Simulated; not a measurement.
**Nudged elastic band, with input and output: CH₈OSi**

- system: CH₈OSi
- method: RHF/6-31G*

One setting was made poor on purpose. It belongs to a series of runs on one base structure; here: band between the two ends. Figures and captions count atoms from 1; the log counts them from 0 in places.

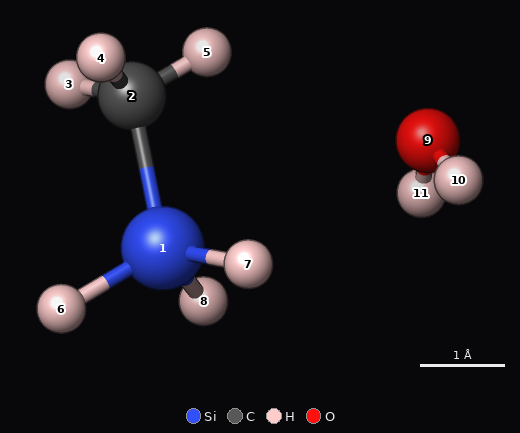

The structure as given in the input (ball-and-stick view, seen at a tilt; atoms are numbered from 1 in the order of the input). Bond lengths as drawn: C–H 1.08 to 1.09 Å, C–Si 1.88 Å, H–O 0.95 Å and H–Si 1.48 Å.

**The input**
```yaml
crystal:
  periodic: [false, false, false]
  atoms:
    - { symbol: Si, position_ang: [0.375071, -0.255638, 0.195155] }
    - { symbol: C, position_ang: [0.532711, -0.040309, 2.05997] }
    - { symbol: H, position_ang: [0.842754, -0.966209, 2.536036] }
    - { symbol: H, position_ang: [1.268468, 0.720404, 2.304788] }
    - { symbol: H, position_ang: [-0.41948, 0.258419, 2.484898] }
    - { symbol: H, position_ang: [1.670382, -0.651336, -0.401437] }
    - { symbol: H, position_ang: [-0.054452, 1.001185, -0.456592] }
    - { symbol: H, position_ang: [-0.611263, -1.306364, -0.141935] }
    - { symbol: O, position_ang: [-2.98499, 0.602468, 1.172735] }
    - { symbol: H, position_ang: [-2.963741, 1.219869, 0.453353] }
    - { symbol: H, position_ang: [-3.219958, -0.230493, 0.785329] }
basis:
  gaussian: { orbitals: "6-31G*" }
hamiltonian:
  xc: hf
neb:
  order_check: false
  images: 5
  f_tol: 0.05
  max_iterations: 60
  spring: 0.1
  final_atoms:
    - { symbol: Si, position_ang: [-0.62886828, 0.07652275, -1.46972039] }
    - { symbol: C, position_ang: [-0.03545322, -0.09171536, 3.61571256] }
    - { symbol: H, position_ang: [-0.85498103, 0.07899425, 4.30540571] }
    - { symbol: H, position_ang: [0.20949686, -1.14783596, 3.6029325] }
    - { symbol: H, position_ang: [0.83064722, 0.47340149, 3.94100362] }
    - { symbol: H, position_ang: [0.69422877, 0.70819693, -1.56211175] }
    - { symbol: H, position_ang: [-1.42767498, 0.41252318, -2.66717214] }
    - { symbol: H, position_ang: [-0.48061079, -1.39251623, -1.42545541] }
    - { symbol: O, position_ang: [-1.33844104, 0.65130925, -0.09588383] }
    - { symbol: H, position_ang: [-2.20961109, 0.35554275, 0.12660022] }
    - { symbol: H, position_ang: [-0.32323042, 0.22757295, 2.62098891] }
  initial_path:
    images:
      - { positions_ang: [[0.375071, -0.255638, 0.195155], [0.532711, -0.040309, 2.05997], [0.842754, -0.966209, 2.536036], [1.268468, 0.720404, 2.304788], [-0.41948, 0.258419, 2.484898], [1.670382, -0.651336, -0.401437], [-0.054452, 1.001185, -0.456592], [-0.611263, -1.306364, -0.141935], [-2.98499, 0.602468, 1.172735], [-2.963741, 1.219869, 0.453353], [-3.219958, -0.230493, 0.785329]] }
      - { positions_ang: [[0.22818681, -0.18807812, 0.12091422], [0.3794497, -0.02474904, 2.1024177], [0.25654177, -0.72427804, 2.56639594], [1.1207919, 0.23575976, 2.38033539], [-0.15346259, 0.51320008, 2.49404203], [1.53907412, -0.48007403, -0.46647479], [-0.27681211, 1.05384749, -0.47317462], [-0.68793507, -1.27742639, -0.23966779], [-2.60707493, 0.53512157, 1.01438945], [-2.82834619, 0.7679672, 0.37369636], [-2.53491142, -0.05929448, 1.1194261]] }
      - { positions_ang: [[0.08130262, -0.12051824, 0.04667345], [0.22618841, -0.00918907, 2.14486541], [-0.32967045, -0.48234708, 2.59675589], [0.9731158, -0.24888449, 2.45588279], [0.11255482, 0.76798116, 2.50318607], [1.40776625, -0.30881206, -0.53151258], [-0.49917223, 1.10650998, -0.48975725], [-0.76460713, -1.24848878, -0.33740059], [-2.22915986, 0.46777514, 0.85604389], [-2.69295137, 0.3160654, 0.29403973], [-1.84986485, 0.11190405, 1.4535232]] }
      - { positions_ang: [[-0.06558157, -0.05295836, -0.02756733], [0.07292711, 0.00637089, 2.18731311], [-0.91588268, -0.24041612, 2.62711583], [0.82543971, -0.73352873, 2.53143018], [0.37857222, 1.02276223, 2.5123301], [1.27645837, -0.13755009, -0.59655038], [-0.72153234, 1.15917247, -0.50633987], [-0.8412792, -1.21955118, -0.43513338], [-1.85124478, 0.40042871, 0.69769834], [-2.55755656, -0.1358364, 0.21438309], [-1.16481827, 0.28310257, 1.7876203]] }
      - { positions_ang: [[-0.25334381, -0.00979799, -0.50828502], [0.03680033, -0.02632453, 2.66344626], [-0.89558213, -0.133946, 3.18654579], [0.62012543, -0.87163114, 2.88859762], [0.52926389, 0.83964198, 2.98855461], [1.08238184, 0.14436559, -0.91840417], [-0.95691322, 0.91028937, -1.22661729], [-0.7210564, -1.27720619, -0.76524072], [-1.6803102, 0.48405556, 0.43317095], [-2.44157473, 0.02795665, 0.18512214], [-0.88428899, 0.2645927, 2.06540984]] }
      - { positions_ang: [[-0.44110604, 0.03336238, -0.9890027], [0.00067355, -0.05901995, 3.13957941], [-0.87528158, -0.02747587, 3.74597575], [0.41481114, -1.00973355, 3.24576506], [0.67995555, 0.65652174, 3.46477911], [0.8883053, 0.42628126, -1.24025796], [-1.1922941, 0.66140628, -1.94689472], [-0.60083359, -1.33486121, -1.09534806], [-1.50937562, 0.56768241, 0.16864356], [-2.32559291, 0.1917497, 0.15586118], [-0.60375971, 0.24608282, 2.34319937]] }
      - { positions_ang: [[-0.62886828, 0.07652275, -1.46972039], [-0.03545322, -0.09171536, 3.61571256], [-0.85498103, 0.07899425, 4.30540571], [0.20949686, -1.14783596, 3.6029325], [0.83064722, 0.47340149, 3.94100362], [0.69422877, 0.70819693, -1.56211175], [-1.42767498, 0.41252318, -2.66717214], [-0.48061079, -1.39251623, -1.42545541], [-1.33844104, 0.65130925, -0.09588383], [-2.20961109, 0.35554275, 0.12660022], [-0.32323042, 0.22757295, 2.62098891]] }
```

Command:
```bash
dft run input.yaml --threads 1 --pin off --max-ram 2048MiB --backend cpu --events-out ev --progress --plain --runs-dir out
```

**The program's output**
```
Engine: dft, x86_64-unknown-linux-gnu
Functional definition: HF
  exchange = exact_x
  correlation = 0
746 factors; integrals over basis functions are off by at most 6.1e-4 eV
mean field evaluation 1: about -11052.9225 eV, gradient 3.5e1 eV
mean field evaluation 2: about -11052.9655 eV, gradient 3.5e1 eV
mean field evaluation 4: about -11055.6013 eV, gradient 2.7e0 eV
mean field evaluation 8: about -11055.6289 eV, gradient 1.5e-1 eV
mean field -11055.62896425 eV, -406.2868706618 hartree, gradient 2.7e-5 eV, S^2 0.000000; 0 other end points of the search recorded, 0 dependent functions left out
the calculation of the forces begins
reference -11055.62896425 eV, -406.2868706618 hartree; 18, 18 occupied and 47, 47 virtual orbitals, 746 factors
739 factors; integrals over basis functions are off by at most 8.1e-4 eV
mean field evaluation 16: about -11056.6750 eV, gradient 3.0e0 eV
mean field -11056.70386098 eV, -406.3263723881 hartree, gradient 1.7e-5 eV, S^2 0.000000; 0 other end points of the search recorded, 0 dependent functions left out
[... from here on the field's lines of each further geometry are left out, up to the last ...]
NEB iter   1: max|band force component| = 7.340e1 eV/Å  barrier→ = 16.9379 eV  barrier← = 18.0128 eV  Δτ_max = 0.2000 Å  (219 SCF iters)
NEB iter   2: max|band force component| = 1.995e1 eV/Å  barrier→ = 3.6756 eV  barrier← = 4.7505 eV  Δτ_max = 0.2000 Å  (158 SCF iters)
NEB iter   3: max|band force component| = 7.874e0 eV/Å  barrier→ = 2.7758 eV  barrier← = 3.8507 eV  Δτ_max = 0.1985 Å  (143 SCF iters)
NEB iter   4: max|band force component| = 2.956e0 eV/Å  barrier→ = 2.3071 eV  barrier← = 3.3820 eV  Δτ_max = 0.2000 Å  (145 SCF iters)
NEB iter   5: max|band force component| = 1.845e0 eV/Å  barrier→ = 1.9909 eV  barrier← = 3.0658 eV  Δτ_max = 0.1990 Å  (142 SCF iters)
NEB iter   6: max|band force component| = 9.379e0 eV/Å  barrier→ = 1.5403 eV  barrier← = 2.6152 eV  Δτ_max = 0.1021 Å  (142 SCF iters)
NEB iter   7: max|band force component| = 1.917e0 eV/Å  barrier→ = 1.3529 eV  barrier← = 2.4278 eV  Δτ_max = 0.2000 Å  (145 SCF iters)
NEB iter   8: max|band force component| = 2.363e0 eV/Å  barrier→ = 0.9260 eV  barrier← = 2.0009 eV  Δτ_max = 0.1021 Å  (144 SCF iters)
NEB iter   9: max|band force component| = 1.290e0 eV/Å  barrier→ = 0.7031 eV  barrier← = 1.7780 eV  Δτ_max = 0.1009 Å  (144 SCF iters)
NEB iter  10: max|band force component| = 5.687e-1 eV/Å  barrier→ = 0.5005 eV  barrier← = 1.5754 eV  Δτ_max = 0.1010 Å  (145 SCF iters)
NEB iter  11: max|band force component| = 1.599e0 eV/Å  barrier→ = 0.3944 eV  barrier← = 1.4693 eV  Δτ_max = 0.0501 Å  (145 SCF iters)
NEB iter  12: max|band force component| = 4.417e-1 eV/Å  barrier→ = 0.3590 eV  barrier← = 1.4339 eV  CI = image 3  Δτ_max = 0.1003 Å  (147 SCF iters)
NEB iter  13: max|band force component| = 9.581e-1 eV/Å  barrier→ = 0.4502 eV  barrier← = 1.5250 eV  CI = image 3  Δτ_max = 0.0501 Å  (145 SCF iters)
NEB iter  14: max|band force component| = 1.067e0 eV/Å  barrier→ = 0.4710 eV  barrier← = 1.5459 eV  CI = image 3  Δτ_max = 0.1002 Å  (149 SCF iters)
NEB iter  15: max|band force component| = 1.261e0 eV/Å  barrier→ = 0.5132 eV  barrier← = 1.5881 eV  CI = image 3  Δτ_max = 0.1987 Å  (145 SCF iters)
NEB iter  16: max|band force component| = 1.605e0 eV/Å  barrier→ = 0.5925 eV  barrier← = 1.6674 eV  CI = image 3  Δτ_max = 0.1980 Å  (143 SCF iters)
NEB iter  17: max|band force component| = 1.887e0 eV/Å  barrier→ = 0.7057 eV  barrier← = 1.7806 eV  CI = image 3  Δτ_max = 0.1986 Å  (145 SCF iters)
NEB iter  18: max|band force component| = 2.118e0 eV/Å  barrier→ = 0.8797 eV  barrier← = 1.9546 eV  CI = image 3  Δτ_max = 0.2000 Å  (143 SCF iters)
NEB iter  19: max|band force component| = 2.889e0 eV/Å  barrier→ = 1.3947 eV  barrier← = 2.4696 eV  CI = image 3  Δτ_max = 0.2000 Å  (145 SCF iters)
NEB iter  20: max|band force component| = 2.933e0 eV/Å  barrier→ = 2.2538 eV  barrier← = 3.3287 eV  CI = image 3  Δτ_max = 0.1958 Å  (143 SCF iters)
NEB iter  21: max|band force component| = 2.495e0 eV/Å  barrier→ = 2.9304 eV  barrier← = 4.0053 eV  CI = image 3  Δτ_max = 0.2000 Å  (147 SCF iters)
NEB iter  22: max|band force component| = 1.686e0 eV/Å  barrier→ = 3.5448 eV  barrier← = 4.6197 eV  CI = image 3  Δτ_max = 0.1000 Å  (145 SCF iters)
NEB iter  23: max|band force component| = 8.050e-1 eV/Å  barrier→ = 3.3847 eV  barrier← = 4.4596 eV  CI = image 3  Δτ_max = 0.1764 Å  (147 SCF iters)
NEB iter  24: max|band force component| = 4.987e-1 eV/Å  barrier→ = 3.2707 eV  barrier← = 4.3456 eV  CI = image 3  Δτ_max = 0.1953 Å  (148 SCF iters)
NEB iter  25: max|band force component| = 4.474e-1 eV/Å  barrier→ = 3.1534 eV  barrier← = 4.2283 eV  CI = image 3  Δτ_max = 0.1981 Å  (147 SCF iters)
NEB iter  26: max|band force component| = 5.239e-1 eV/Å  barrier→ = 3.1094 eV  barrier← = 4.1843 eV  CI = image 3  Δτ_max = 0.1694 Å  (144 SCF iters)
NEB iter  27: max|band force component| = 2.491e-1 eV/Å  barrier→ = 3.1032 eV  barrier← = 4.1781 eV  CI = image 3  Δτ_max = 0.0824 Å  (144 SCF iters)
NEB iter  28: max|band force component| = 2.060e-1 eV/Å  barrier→ = 3.0913 eV  barrier← = 4.1662 eV  CI = image 3  Δτ_max = 0.1134 Å  (149 SCF iters)
NEB iter  29: max|band force component| = 8.264e-2 eV/Å  barrier→ = 3.0881 eV  barrier← = 4.1630 eV  CI = image 3  Δτ_max = 0.0598 Å  (149 SCF iters)
NEB iter  30: max|band force component| = 1.019e-1 eV/Å  barrier→ = 3.0865 eV  barrier← = 4.1614 eV  CI = image 3  Δτ_max = 0.0301 Å  (145 SCF iters)
NEB iter  31: max|band force component| = 8.229e-2 eV/Å  barrier→ = 3.0840 eV  barrier← = 4.1589 eV  CI = image 3  Δτ_max = 0.0301 Å  (144 SCF iters)
the calculation of the forces begins
reference -11056.69658898 eV, -406.3261051467 hartree; 18, 18 occupied and 47, 47 virtual orbitals, 740 factors
746 factors; integrals over basis functions are off by at most 5.9e-4 eV
mean field -11052.54759606 eV, -406.1736324693 hartree, gradient 2.3e-5 eV, S^2 0.000000; 1 other end points of the search recorded, 0 dependent functions left out
the calculation of the forces begins
reference -11052.54759606 eV, -406.1736324693 hartree; 18, 18 occupied and 47, 47 virtual orbitals, 746 factors
NEB iter  32: max|band force component| = 4.542e-2 eV/Å  barrier→ = 3.0814 eV  barrier← = 4.1563 eV  CI = image 3  Δτ_max = 0.0000 Å  (299 SCF iters)
```

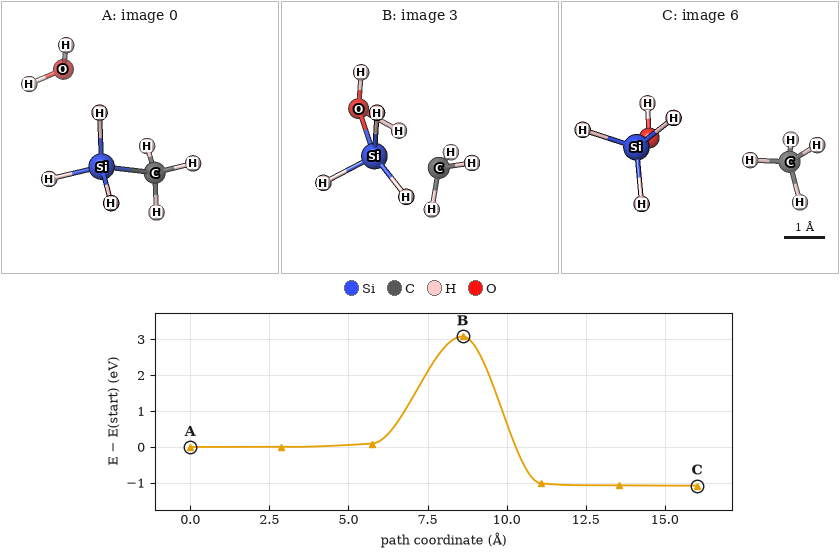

Images of the last band (counted from 0; ball-and-stick, seen at a tilt) above the energy along the path; the line is a cubic interpolation that uses the forces. The highest image is number 3, 3.081 eV above the start and 4.156 eV above the end (the climbing image); the end lies 1.075 eV below the start. The path is 16.02 Å long. The band converged in 32 iterations.

```
Total energy: -11052.54759606 eV, -406.1736324693 hartree
Atom 0 at    -0.302920     0.235868    -0.031525 Å, force     0.016264     0.042712    -0.047721 eV/Å
Atom 1 at    -0.068145     0.088936     2.219100 Å, force     0.034031     0.043159     0.046809 eV/Å
Atom 2 at     0.331611     1.087586     2.357688 Å, force     0.000921    -0.005797     0.000274 eV/Å
Atom 3 at    -0.674476    -0.118845     3.104819 Å, force    -0.007051     0.003913    -0.002654 eV/Å
Atom 4 at     0.749033    -0.623008     2.227223 Å, force    -0.023043    -0.007028    -0.001020 eV/Å
Atom 5 at     1.155563     0.484239     0.091232 Å, force     0.003327    -0.019910     0.002170 eV/Å
Atom 6 at    -0.768598     1.482730    -0.658071 Å, force     0.003177     0.001193     0.013917 eV/Å
Atom 7 at    -0.305886    -0.974746    -0.882129 Å, force    -0.007006    -0.004302    -0.017875 eV/Å
Atom 8 at    -2.032255    -0.158708     0.629872 Å, force    -0.016201    -0.017832    -0.011777 eV/Å
Atom 9 at    -2.384518    -1.008469     0.385197 Å, force     0.000977    -0.004468     0.018586 eV/Å
Atom 10 at    -1.263908    -0.143586     1.548895 Å, force    -0.005395    -0.031638    -0.000709 eV/Å
Dipole moment:    -0.148685    -0.339389     0.115076 e Å
this run last wrote the band of iteration 32 to [file]
```

**The last band as extended XYZ (Å, eV, eV/Å)**
```
11
Properties=species:S:1:pos:R:3:forces:R:3 image=0 energy=-11055.62896
Si    0.3751   -0.2556    0.1952   -0.0003  -0.0011   0.0008
C     0.5327   -0.0403    2.0600    0.0011  -0.0001  -0.0001
H     0.8428   -0.9662    2.5360    0.0008   0.0005  -0.0004
H     1.2685    0.7204    2.3048   -0.0006   0.0008   0.0002
H    -0.4195    0.2584    2.4849   -0.0001  -0.0004   0.0000
H     1.6704   -0.6513   -0.4014    0.0001   0.0007   0.0005
H    -0.0545    1.0012   -0.4566   -0.0014  -0.0010  -0.0001
H    -0.6113   -1.3064   -0.1419   -0.0007  -0.0001   0.0001
O    -2.9850    0.6025    1.1727   -0.0037  -0.0052  -0.0234
H    -2.9637    1.2199    0.4534    0.0000  -0.0137   0.0169
H    -3.2200   -0.2305    0.7853    0.0047   0.0198   0.0055
11
Properties=species:S:1:pos:R:3:forces:R:3 image=1 energy=-11055.62672
Si    0.3805   -0.1503    0.1622   -0.0053   0.0034  -0.0057
C     0.5773    0.1127    2.0172    0.0002  -0.0002   0.0047
H    -0.3910    0.0840    2.5055    0.0014   0.0060  -0.0001
H     1.2036   -0.6583    2.4570   -0.0067  -0.0002  -0.0008
H     1.0370    1.0738    2.2297    0.0021  -0.0041   0.0011
H     1.6994   -0.1751   -0.5087    0.0013  -0.0004  -0.0006
H    -0.4106    0.9398   -0.4524    0.0039  -0.0001   0.0008
H    -0.2996   -1.4306   -0.1296   -0.0014   0.0015  -0.0014
O    -3.0540    0.1389    1.2778    0.0002   0.0009  -0.0064
H    -3.0293    0.9495    0.7869   -0.0001  -0.0090   0.0003
H    -3.2778   -0.5323    0.6469    0.0043   0.0022   0.0081
11
Properties=species:S:1:pos:R:3:forces:R:3 image=2 energy=-11055.53458
Si    0.3602    0.0843    0.0784    0.0272  -0.0010   0.0020
C     0.3553    0.1345    1.9757    0.0098   0.0021  -0.0111
H    -0.2094    0.9862    2.3383   -0.0210  -0.0009   0.0028
H    -0.0844   -0.7632    2.4008    0.0159  -0.0198  -0.0171
H     1.3650    0.2125    2.3647    0.0166   0.0263   0.0034
H     1.7349   -0.1691   -0.4074    0.0147  -0.0115  -0.0119
H    -0.0979    1.3573   -0.5073    0.0124  -0.0017   0.0066
H    -0.4863   -1.0130   -0.4401   -0.0020   0.0019   0.0128
O    -2.8521    0.2193    1.0118   -0.0212   0.0003   0.0090
H    -2.9993   -0.4554    0.3626   -0.0140   0.0096  -0.0061
H    -2.6505   -0.2415    1.8148   -0.0384  -0.0052   0.0096
11
Properties=species:S:1:pos:R:3:forces:R:3 image=3 energy=-11052.54760
Si   -0.3029    0.2359   -0.0315    0.0163   0.0427  -0.0477
C    -0.0681    0.0889    2.2191    0.0340   0.0432   0.0468
H     0.3316    1.0876    2.3577    0.0009  -0.0058   0.0003
H    -0.6745   -0.1188    3.1048   -0.0071   0.0039  -0.0027
H     0.7490   -0.6230    2.2272   -0.0230  -0.0070  -0.0010
H     1.1556    0.4842    0.0912    0.0033  -0.0199   0.0022
H    -0.7686    1.4827   -0.6581    0.0032   0.0012   0.0139
H    -0.3059   -0.9747   -0.8821   -0.0070  -0.0043  -0.0179
O    -2.0323   -0.1587    0.6299   -0.0162  -0.0178  -0.0118
H    -2.3845   -1.0085    0.3852    0.0010  -0.0045   0.0186
H    -1.2639   -0.1436    1.5489   -0.0054  -0.0316  -0.0007
11
Properties=species:S:1:pos:R:3:forces:R:3 image=4 energy=-11056.64041
Si   -0.5390    0.3274   -0.8344   -0.0102   0.0065  -0.0419
C    -0.1219   -0.0837    2.9739    0.0082  -0.0040   0.0539
H     0.3980    0.8670    2.9824    0.0059  -0.0078   0.0287
H    -0.4183   -0.3457    3.9820    0.0097  -0.0029   0.0428
H     0.5408   -0.8471    2.5815   -0.0074  -0.0054   0.0183
H     0.5870    0.5455    0.0911   -0.0261  -0.0097  -0.0035
H    -0.7466    1.5503   -1.6199   -0.0028  -0.0037  -0.0523
H    -0.1809   -0.8068   -1.7102    0.0010   0.0124  -0.0550
O    -1.9573    0.0123   -0.0530   -0.0085   0.0054  -0.0413
H    -2.1274   -0.8667    0.2526    0.0229   0.0021   0.0030
H    -0.9988   -0.0006    2.3463    0.0074   0.0072   0.0472
11
Properties=species:S:1:pos:R:3:forces:R:3 image=5 energy=-11056.69659
Si   -0.5971    0.1598   -1.1544    0.0001   0.0004  -0.0020
C     0.0394   -0.0935    3.3922    0.0016   0.0007  -0.0017
H     0.0055    0.7164    4.1118   -0.0002  -0.0034   0.0042
H    -0.1510   -1.0333    3.8978   -0.0062  -0.0010   0.0085
H     1.0215   -0.1257    2.9344    0.0035   0.0041   0.0007
H     0.6156    0.6371   -0.4777    0.0003   0.0016  -0.0040
H    -0.8558    0.9832   -2.3531   -0.0023  -0.0010  -0.0027
H    -0.4058   -1.2356   -1.6000   -0.0003  -0.0003  -0.0012
O    -1.8297    0.2789   -0.0664    0.0008   0.0020  -0.0013
H    -2.6964   -0.0033   -0.3200   -0.0003   0.0000  -0.0005
H    -0.7105    0.0680    2.6277    0.0031  -0.0030   0.0001
11
Properties=species:S:1:pos:R:3:forces:R:3 image=6 energy=-11056.70386
Si   -0.6289    0.0765   -1.4697   -0.0121   0.0184   0.0094
C    -0.0355   -0.0917    3.6157   -0.0078   0.0071  -0.0003
H    -0.8550    0.0790    4.3054    0.0129  -0.0025  -0.0113
H     0.2095   -1.1478    3.6029   -0.0026   0.0027   0.0001
H     0.8306    0.4734    3.9410   -0.0088  -0.0027  -0.0035
H     0.6942    0.7082   -1.5621   -0.0087  -0.0044   0.0012
H    -1.4277    0.4125   -2.6672    0.0089  -0.0048   0.0150
H    -0.4806   -1.3925   -1.4255   -0.0002   0.0021  -0.0015
O    -1.3384    0.6513   -0.0959   -0.0017  -0.0178  -0.0247
H    -2.2096    0.3555    0.1266    0.0142   0.0063   0.0002
H    -0.3232    0.2276    2.6210    0.0058  -0.0043   0.0153
```

**Results in brief**

- outcome: converged
- highest image above the start: 3.081 eV
- highest image above the end: 4.156 eV
- hardware: 1 thread of Intel Xeon (Granite Rapids), 32 GiB of memory available, shared host
- wall time: 1.7 min
- peak memory: 0.14 GiB

A deliberately poor setting: spring. Whether the highest image is a saddle point, and of what order, was not checked.
